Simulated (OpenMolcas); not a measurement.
# HCTH407/pc-1 (Cholesky decomposition, C-PCM acetone) run of CH2BFS (SMILES FB1CS1)

Aim: the energy difference between two shapes of CH2BFS at HCTH407/pc-1 (Cholesky decomposition, C-PCM acetone), from 2 runs. 

Program for the calculation: OpenMolcas 26.06.

2 further runs of the same task are left out: 2 set aside as unsound or not needed.

## Step 1: Starting point

CH2BFS: 6 atoms, total charge 0, spin state singlet. As SMILES, `FB1CS1`. The shape is that of a GFN2-xTB optimisation.

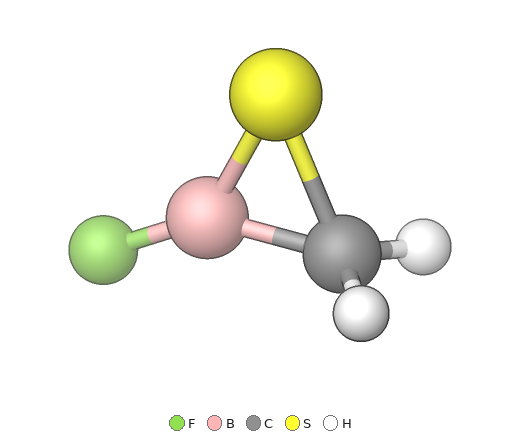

The structure, seen from a chosen angle (fluorine green, boron pink, carbon grey, sulfur yellow, hydrogen white).

## Step 2: A single-point energy at HCTH407/pc-1 (Cholesky decomposition, C-PCM acetone)

Input file mol.inp:

```
* CH2BFS Kohn-Sham DFT

&GATEWAY
  Coord
  6
  bohr
  F     -0.58810167    -3.96080927     0.56011482
  B     -0.61548380    -1.55101161     0.01269896
  C      0.72533358     1.01056884     0.16739194
  S     -2.41314247     0.76218324    -1.47147304
  H      2.23836170     1.54347161    -1.10127569
  H      0.65303266     2.19559720     1.83252411
  Basis = pc-1
  Group = NoSym
  RF-Input
  PCM-Model
  Solvent=acetone
  Conductor
  End of RF-Input

&SEWARD
  Medium

&SCF
  KSDFT = GGA_XC_HCTH_407
  PrOrbitals = 1 1
```

On the command line:

```console
$ export MOLCAS_MEM=1860
$ pymolcas mol.inp > mol.log
```

Standard output:

```text
--- Start Module: gateway ---
[...]
--- Stop Module: gateway /rc=_RC_ALL_IS_WELL_ ---
--- Start Module: seward ---
[...]
      Basis functions           70
--- Stop Module: seward /rc=_RC_ALL_IS_WELL_ ---
[...]
--- Start Module: scf ---
[...]
       Convergence after  14 Iterations
[...]
::    Total KS-DFT energy                            -562.2366168375
[...]
      Total spin, S                                     0.0000000000
[...]
      Total electronic charge=   38.000000
      Total            charge=   -0.000000
[...]
      Dipole Moment (debye):
      Origin of the operator (angstrom)=   -0.5813   -0.3625   -0.2334
                   X=  1.3326E+00               Y=  6.5118E-01               Z=  5.7637E-01           Total=  1.5912E+00
      Quadrupole Moment (debye*angstrom):
[...]
--- Stop Module: scf /rc=_RC_ALL_IS_WELL_ ---
[...]
```

Wall time 7.8 s (1 thread of AMD EPYC 7R13 (Zen 3), shared host); peak memory 0.25 GiB.

## Step 3: The distorted shape at the same level

Input file mol.inp:

```
>>> EXPORT MOLCAS_PRINT=2
&gateway
coord
6
bohr
F     -0.63965718    -4.10077561     0.35008121
B     -0.77502204    -1.70213301     0.13888164
C      0.51571571     1.04872241     0.23626868
S     -2.56571895     0.80752344    -1.65785295
H      2.19293268     1.49755315    -0.97016838
H      0.55092509     2.03109465     1.91581757
basis
pc-1
group
NoSym
rf-input
PCM-Model
Solvent=acetone
Conductor
End of RF-Input
&seward
medium
&scf
ksdft
GGA_XC_HCTH_407
prorbitals
1 1
```

On the command line:

```console
$ export MOLCAS_MEM=1860
$ pymolcas mol.inp > mol.log
```

Standard output:

```text
--- Start Module: gateway ---
[...]
--- Stop Module: gateway /rc=_RC_ALL_IS_WELL_ ---
--- Start Module: seward ---
[...]
      Basis functions           70
--- Stop Module: seward /rc=_RC_ALL_IS_WELL_ ---
[...]
--- Start Module: scf ---
[...]
       Convergence after  14 Iterations
[...]
::    Total KS-DFT energy                            -562.2201012905
[...]
      Total spin, S                                     0.0000000000
[...]
      Total electronic charge=   38.000000
      Total            charge=   -0.000000
[...]
      Dipole Moment (debye):
      Origin of the operator (angstrom)=   -0.6529   -0.3808   -0.2858
                   X=  1.6153E+00               Y= -2.5082E-01               Z=  1.3457E+00           Total=  2.1173E+00
      Quadrupole Moment (debye*angstrom):
[...]
--- Stop Module: scf /rc=_RC_ALL_IS_WELL_ ---
[...]
```

It took 8.1 s on 1 thread of AMD EPYC 7R13 (Zen 3), shared host; peak memory 0.25 GiB.

## Step 4: Results

Level: HCTH407/pc-1 (Cholesky decomposition, C-PCM acetone).

| quantity | value |
| --- | --- |
| first shape: total energy | -562.23662 Eh |
| first shape: dipole moment | 1.59 D |
| first shape: HOMO energy | -6.56 eV |
| first shape: LUMO energy | -1.21 eV |
| first shape: HOMO–LUMO gap | 5.35 eV |
| distorted shape: total energy | -562.22010 Eh |
| distorted shape: dipole moment | 2.12 D |
| distorted shape: HOMO energy | -6.27 eV |
| distorted shape: LUMO energy | -1.59 eV |
| distorted shape: HOMO–LUMO gap | 4.67 eV |
| energy change with the atoms displaced | 0.449 eV |

In words: With the atoms displaced the energy rises by 0.45 eV (10.4 kcal/mol). The first shape isn't relaxed at this level, so the change isn't measured from a minimum. Mulliken charges (first shape) run from -0.39 on C3 to +0.50 on B2; they depend strongly on the basis.
